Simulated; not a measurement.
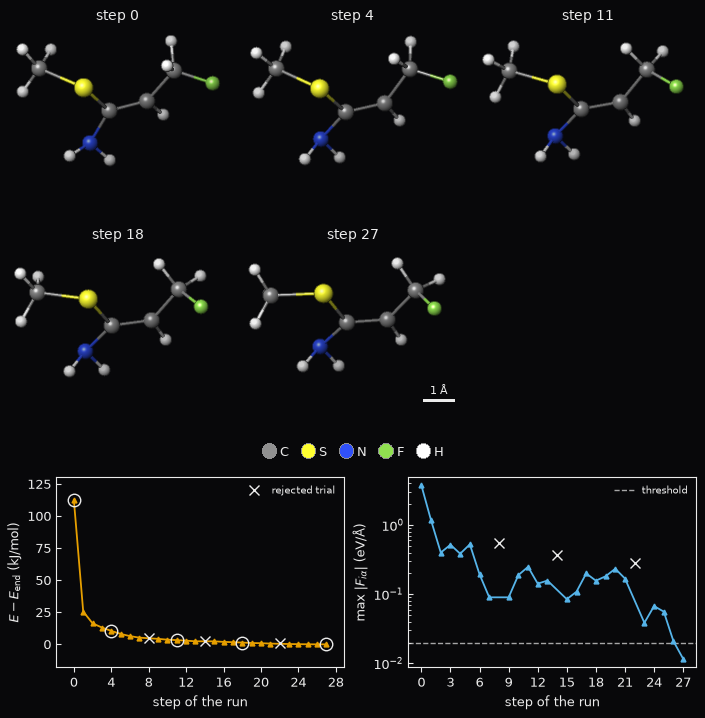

Frames of a relaxation of C₄H₈FNS, marked on the history of the run. Style: ball-and-stick. Shown at a tilt.

The run prepares the start of a later molecular dynamics calculation, from a guessed geometry.

Theory: RKS PBE-D4/STO-3G.

Input file:
```yaml
crystal:
  periodic: [false, false, false]
  atoms:
    - { symbol: C, position_ang: [-0.0794, -2.454, 0.339] }
    - { symbol: S, position_ang: [0.6615, -0.9243, 0.9833] }
    - { symbol: C, position_ang: [0.4246, 0.154, -0.3937] }
    - { symbol: "N", position_ang: [1.0583, -0.179, -1.6118] }
    - { symbol: C, position_ang: [-0.1959, 1.3087, -0.2393] }
    - { symbol: C, position_ang: [-0.8007, 1.9008, 1.0202] }
    - { symbol: F, position_ang: [-0.6972, 3.2483, 0.9795] }
    - { symbol: H, position_ang: [-1.1182, -2.1777, 0.0182] }
    - { symbol: H, position_ang: [0.4325, -2.7828, -0.487] }
    - { symbol: H, position_ang: [-0.1456, -3.1762, 1.1282] }
    - { symbol: H, position_ang: [1.1687, 0.6173, -2.1743] }
    - { symbol: H, position_ang: [1.8294, -0.7638, -1.471] }
    - { symbol: H, position_ang: [-0.3753, 1.9878, -1.1028] }
    - { symbol: H, position_ang: [-0.3224, 1.5817, 1.9551] }
    - { symbol: H, position_ang: [-1.8621, 1.6087, 1.0857] }
basis:
  gaussian: { orbitals: STO-3G }
hamiltonian:
  xc: pbe
  dispersion: d4
relax:
  f_tol: 0.02
  max_steps: 40
scf:
  lower_state_search: "off"
output:
  orbitals: {}
```

Launched with:
```bash
dft run input.yaml --threads 1 --pin off --max-ram 2048MiB --backend cpu --events-out ev --progress --plain --runs-dir out
```

Q: Describe the path.

A: The energy falls by 112.7 kJ/mol in 24 accepted moves (27 points after the start). Largest force component: 3.7 eV/Å at the start, 0.012 eV/Å at the end. The line search rejected the trial steps at points 8, 14, 22 of the run, counted from 0. The largest move after the best rigid fit is that of H15, 1.30 Å. By element the largest moves are H 1.30 Å, F 1.27 Å, N 0.60 Å, S 0.49 Å, C 0.34 Å. Some distances before and after: C1–H9 1.026 → 1.108 Å, N4–H11 0.981 → 1.063 Å, C6–F7 1.352 → 1.426 Å, C3–N4 1.413 → 1.466 Å. Among the angles between lasting bonds that change: H11–N4–H12 118.6° → 105.1°, C6–C5–H13 110.0° → 117.6°, C5–C6–H14 114.8° → 108.6°. Among other motions, groups turn about C5–C6 by about 55°, S2–C3 by about 40°. Cost: 96 s on 1 thread of Arm Neoverse V1 (shared host), peak memory 0.14 GiB. From step 0 to 4: H14 moves most (0.38 Å), energy −102.2 kJ/mol. From step 4 to 11: H15 moves most (0.66 Å), energy −7.20 kJ/mol. From step 11 to 18: H9 moves most (0.49 Å), energy −1.90 kJ/mol. From step 18 to 27: H8 moves most (0.58 Å), energy −1.40 kJ/mol.

```csv
step,"E − E(0), kJ/mol","largest force component, eV/Å",note
0,0.00,3.7487,
1,-87.06,1.1683,
2,-96.29,0.4005,
3,-99.54,0.5199,
4,-102.17,0.3855,
5,-104.53,0.5267,
6,-106.25,0.1939,
7,-107.44,0.0902,
8,-107.43,0.5597,rejected
9,-108.38,0.0902,
10,-109.04,0.1889,
11,-109.37,0.2490,
12,-109.80,0.1423,
13,-110.28,0.1574,
14,-110.19,0.3728,rejected
15,-110.31,0.0847,
16,-110.74,0.1088,
17,-110.99,0.1999,
18,-111.27,0.1569,
19,-111.62,0.1818,
20,-111.77,0.2338,
21,-112.06,0.1685,
22,-111.94,0.2873,rejected
23,-112.41,0.0386,
24,-112.52,0.0673,
25,-112.60,0.0560,
26,-112.66,0.0209,
27,-112.67,0.0116,
```

Limits of the set-up: STO-3G is a minimal basis, so the numbers are rough.
